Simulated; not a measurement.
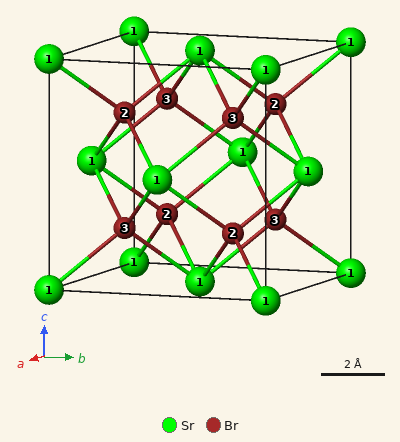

Figure 1. The input geometry (ball-and-stick view of the cell 4 times as large as that of the calculation, set on its symmetry axes, seen slightly off an axis; atoms are numbered from 1 in the order of the input). An atom can appear more than once, as a periodic image. Near neighbours in the periodic cell (some may lie outside the picture): Sr has 8 Br at 3.21 Å; Br has 4 Sr at 3.21 Å.

# Wannier-function calculation of SrBr2

The run: Wannier-function calculation of SrBr2 (3 atoms in the cell). Method and program: DFT, PBE, plane waves, PAW, no spin polarisation.

The structure was built on a prototype by a generator. The geometry comes from this level: r2SCAN. It belongs to a series of runs on one base structure; here: plain search. Figures and captions count atoms from 1; the log counts them from 0 in places.

Output
```
scf.n_extra_bands = 7 over 12 filled bands (N_el = 24.0): the run solves 19 bands
Engine: dft, aarch64-unknown-linux-gnu
Pseudopotentials: kind: paw
Pseudopotential: Sr, paw, valence charge 10, recommended cutoff 420 eV (normal), Sr.paw
Pseudopotential: Br, paw, valence charge 7, recommended cutoff 420 eV (normal), Br.paw
Functional definition: PBE
  parameter kappa = 0.804
  parameter beta = 0.06672455060314922
  exchange = pbe_x(kappa = kappa, mu = beta*pi^2/3)
  correlation = pbe_c(beta = beta)
Crystal: 3 atoms, lattice volume = 101.517 Å³
Basis set: ecut = 420 eV, 1989 PW (Γ)
Bands: 19, of which v1, the nominal top of the filled ones, is band 12 counted from 1 (11 counted from 0)
Symmetry: 48 space group operations
Space group: Fm-3m (ITA 225), of the structure as read, at distance tolerance 4.7e-5 Å
k-points: 16 of 216
Non-local potential: Sr, projectors of the file, l = 0: 3, l = 1: 2, l = 2: 2
Non-local potential: Br, projectors of the file, l = 0: 2, l = 1: 2, l = 2: 2
PAW form: soft (Blöchl's): semilocal exchange-correlation on the pseudo side does not see the compensation charge
PAW one-centre angular grid: Sr, 110 points (default); XC on 64 Gauss nodes
PAW one-centre angular grid: Br, 110 points (default); XC on 64 Gauss nodes
Initial density: superposition of atomic densities (neutral atoms: chi_scale 0, normalization atom), corrected by the library's trained network
Initial wavefunctions: pseudopotential atomic-orbital guess
Functional: x = pbe(κ = 0.804, μ = 0.2195149727645171), c = pbe(β = 0.06672455060314922)
SCF iter   1: F=—  HF=-9116.992746 eV  |F-HF|=—  |Δ(HF+E_count)|=         —  Δρ=5.62e-4  dr2=4.57e-4  ethr=1.77e-3  ⟨swp⟩=6.9  Hψ=1713  notcnv=0  defer=71
preconditioner: auto → none  [insulator: Δε(μ)=4.191 eV  Ē_g=14.117 eV  n_scr=14 (ndim 8)  ℏωp=17.3 eV  f_vac=0.079  ε∞_Penn≈2.5]
SCF iter   2: F=—  HF=-9116.994352 eV  |F-HF|=—  |Δ(HF+E_count)|=   1.61e-3  Δρ=2.14e-4  dr2=3.23e-5  ethr=1.91e-6  ⟨swp⟩=3.2  Hψ=809  notcnv=0  defer=78
SCF iter   3: F=—  HF=-9116.994479 eV  |F-HF|=—  |Δ(HF+E_count)|=   1.26e-4  Δρ=9.03e-5  dr2=5.85e-6  ethr=1.34e-7  ⟨swp⟩=2.2  Hψ=445  notcnv=0  defer=77
iter 4 did not close the SCF: its close was put off for the readings that it lacked (scf_convergence_deferred on its scf_iter line)
SCF iter   4: F=-9116.994513 eV  HF=-9116.994513 eV  |F-HF|=1.28e-7  |Δ(HF+E_count)|=   3.44e-5  Δρ=5.95e-6  dr2=2.26e-8  ethr=2.44e-8  ⟨swp⟩=2.0  Hψ=473  notcnv=0  defer=79
iter 5 did not close the SCF: its close was put off for the readings that it lacked (scf_convergence_deferred on its scf_iter line)
SCF iter   5: F=-9116.994513 eV  HF=-9116.994513 eV  |F-HF|=4.86e-9  |Δ(HF+E_count)|=   1.47e-7  Δρ=1.33e-6  dr2=1.28e-9  ethr=9.43e-11  ⟨swp⟩=2.3  Hψ=478  notcnv=0  defer=79
SCF iter   6: F=-9116.994513 eV  HF=-9116.994513 eV  |F-HF|=1.11e-10  |Δ(HF+E_count)|=   5.72e-9  Δρ=2.16e-7  dr2=2.39e-11  ethr=5.34e-12  ⟨swp⟩=9.2  Hψ=1880  notcnv=0
SCF 1 converged in 6 iterations: F = -9116.994513 eV  dr2 = 2.39e-11
  greatest PAW one-centre occupation: 0.986 electrons in one spin orbital (limit 2), on the Sr atom at site 0 (counted from 0), in its partial waves of l = 0
```

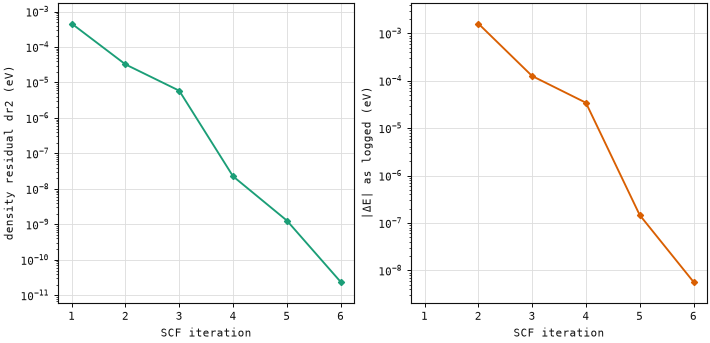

Figure 2. Convergence of the self-consistent field: density residual dr2 and size of the energy change against the SCF iteration. The residual falls at every step.

```
NSCF: frozen V_eff on 62 k-points
NSCF: frozen V_eff on 11 k-points
the Wannier pass solved 11 of the 64 points of its mesh, and has the states at the others by symmetry: states obtained by the crystal's operations at points that were solved too leave a residual of 2.95e-13 eV (read by the count's bands and the next), within 6.67e-6 eV
NSCF: frozen V_eff on 11 k-points
the Wannier pass solved 11 of the 64 points of its mesh, and has the states at the others by symmetry: states obtained by the crystal's operations at points that were solved too leave a residual of 2.18e-13 eV (read by the count's bands and the next), within 6.67e-6 eV
NSCF: frozen V_eff on 11 k-points
the Wannier pass solved 11 of the 64 points of its mesh, and has the states at the others by symmetry: states obtained by the crystal's operations at points that were solved too leave a residual of 3.49e-13 eV (read by the count's bands and the next), within 6.67e-6 eV
SCF converged after 6 iterations
Free energy (F): -9116.994513 eV
Harris-Foulkes:  -9116.994513 eV  (|F-HF|=1.11e-10)
Internal energy: -9116.994513 eV  (E = F + TS)
E sigma→0 (E₀):  -9116.994513 eV
Fermi energy:    3.289370 eV
--- Per-component energies (eV) ---
  E_band       = -152.795609
  E_kinetic    = 512.346607
  E_local      = -1178.176860  (includes V_loc(G=0)·N_el)
  E_nonlocal   = 342.497100
  E_hartree    = 302.527289
  E_xc         = -703.567395
  E_vxc        = -370.714589  (∫ρ·V_xc dr)
  E_paw        = -7187.837983  (= ΣΔE_a)
  E_vpaw       = -63.802505  (= ΣTr[D̂ρ^β])
  E_aug_tail   = -0.000001  (compensation charges beyond the density's cutoff)
  E_ewald      = -1204.783269
  E_smearing   = -0.000000  (= −TS)
  E_closure    = 0.000000  (closes the sum)
  Σ components = -9116.994513   (vs F -9116.994513, Δ=0.00e0)
--- Band table (eV; the first three rows and the last of 16) ---
  k-point 0: bands = ["-30.5113", "-12.4951", "-12.4951", "-12.4951", "-10.2051", "-9.4466", "1.0576", "1.0576", "1.0576", "2.8737", "2.8737", "2.8737", "7.4824", "8.4106", "8.4106", "10.7615", "10.7615", "10.7615", "11.4460"]
  k-point 1: bands = ["-30.5110", "-12.5312", "-12.4969", "-12.4969", "-10.1113", "-9.4984", "1.1536", "1.1536", "1.2179", "2.5191", "2.7056", "2.7056", "8.1266", "8.6217", "8.6217", "9.9408", "10.6969", "10.6969", "11.7476"]
  k-point 2: bands = ["-30.5104", "-12.5962", "-12.5005", "-12.5005", "-9.9293", "-9.5980", "1.4053", "1.4053", "1.5175", "1.9624", "2.3364", "2.3364", "8.9054", "8.9054", "9.0903", "9.9682", "10.7395", "10.7395", "11.2827"]
  k-point 15: bands = ["-30.5096", "-12.6197", "-12.5485", "-12.5121", "-9.7058", "-9.7016", "0.5040", "0.9652", "1.5288", "2.3492", "2.9135", "3.2114", "8.3157", "9.2572", "9.3877", "9.5281", "10.2372", "11.4007", "11.8325"]
Wannier search: line search 1 of at most 1000: gauge-dependent spread (as the search counts it) 0.4041224 Å², largest recent change 9.2e-2 Å² against conv_tol 1.0e-8 Å², 0 stops escaped
```

File wannier.spreads.toml
```
omega_i_ang2 = 15.260640140679161
omega_d_ang2 = 0.004353830353848896
omega_od_ang2 = 0.36666129296948313
omega_total_ang2 = 15.631655264002493
least_projectability = 0.06764777455100751
b_vectors_match_mmn = true
n_iter = 13
converged = true
dis_converged = true
dis_n_iter = 96
dis_n_moved = 0

[[wannier]]
r = [5.553848389522518, 5.553848389469079, 5.55384838951156]
spread = 1.7569563879875147

[[wannier]]
r = [1.851282796477692, 1.851282796492099, 1.8512827965120888]
spread = 1.7569563879878523

[[wannier]]
r = [5.553848389539168, 5.55384838947753, 5.553848389516412]
spread = 1.7569563879878842

[[wannier]]
r = [1.8512827964811165, 1.8512827964900533, 1.8512827965198841]
spread = 1.756956387995233

[[wannier]]
r = [1.851282796491364, 1.851282796487343, 1.8512827965167857]
spread = 1.7569563880166363

[[wannier]]
r = [5.553848389517741, 5.553848389475464, 5.553848389509395]
spread = 1.7569563880192902

[[wannier]]
r = [0.00000000009638049775374213, -0.0000000006895393267702542, 0.0000000006081129797313033]
spread = 5.089916936007931
```

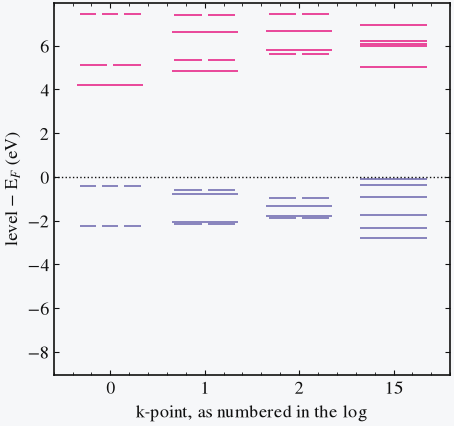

Figure 3. Kohn–Sham levels near the Fermi level (dotted) at the few k-points that the log prints; levels within 0.02 eV of each other stand side by side. Among these points the highest filled and lowest empty levels are 4.27 eV apart; the gap on the full mesh, 4.19 eV, has an edge at a point that isn't printed.

The run was set up as follows.

Input
```yaml
crystal:
  lattice:
    - [0.0, 3.702565593, 3.702565593]
    - [3.702565593, 0.0, 3.702565593]
    - [3.702565593, 3.702565593, 0.0]
  atoms:
    - { symbol: Sr, position: [0.0, 0.0, 0.0] }
    - { symbol: Br, position: [0.25, 0.25, 0.25] }
    - { symbol: Br, position: [0.75, 0.75, 0.75] }
kpoints:
  mp_grid: { grid: [6, 6, 6] }
  band_path:
    path:
      - [[0.0, 0.0, 0.0], [0.5, -6.708844998495e-35, 0.5], [0.625, 0.25, 0.625]]
      - [[0.375, 0.375, 0.75], [0.0, 0.0, 0.0], [0.5, 0.5, 0.5], [0.5, 0.25, 0.75], [0.5, -6.708844998495e-35, 0.5]]
    npoints: 10
hamiltonian:
  xc: pbe
scf:
  occupations: { method: fixed }
  n_extra_bands: 7
output:
  forces: false
  stress: false
  eigenvalues: true
  wannier:
    kmesh: [4, 4, 4]
    projections: [{ species: Sr, l: s, shell: 5 }, { species: Br, l: p, shell: 4 }]
    minimise: true
    write_hr: true
    conv_tol: 1.0e-08
    max_iter: 1000
    disentanglement: { window: [-6.71, 19.48], frozen_window: [0.79, 7.98] }
    stability_check: false
```

File wannier.win
```
! dft wannier90 interface
! projections by site (counted from 0) and shell: 0 5S, 1 4P, 2 4P
! states of the run's bands (counted from 1): 1-30
num_bands = 30
num_wann  = 7
num_iter  = 2000
conv_tol = 1e-8
conv_window = 5
dis_win_min = -6.71
dis_win_max = 19.48
dis_froz_min = 0.79
dis_froz_max = 7.98
dis_num_iter = 10000
guiding_centres = true
write_hr = true

begin unit_cell_cart
Ang
                      0.0              3.702565593              3.702565593
              3.702565593                      0.0              3.702565593
              3.702565593              3.702565593                      0.0
end unit_cell_cart

begin atoms_frac
Sr                       0.0                      0.0                      0.0
Br                      0.25                     0.25                     0.25
Br                      0.75                     0.75                     0.75
end atoms_frac

mp_grid = 4 4 4
```

Run as:
```bash
dft run input.yaml --threads 4 --pin off --max-ram 3686MiB --backend cpu --events-out ev --progress --plain --runs-dir out
```

Results in brief

- outcome: converged
- space group (tolerance 0.01 Å): Fm-3m (225)
- electrons treated: 24
- free energy: −9116.9945 eV
- total spread of the Wannier functions: 15.632 Å²
- Fermi energy: 3.289 eV
- gap on the k-point mesh: 4.19 eV
- hardware: 4 threads of Arm Neoverse V1, 24 GiB of memory available, shared host
- wall time: 4.2 s (CPU time 15 s)
- peak memory: 0.35 GiB

Settings chosen away from the usual ones: plain search.
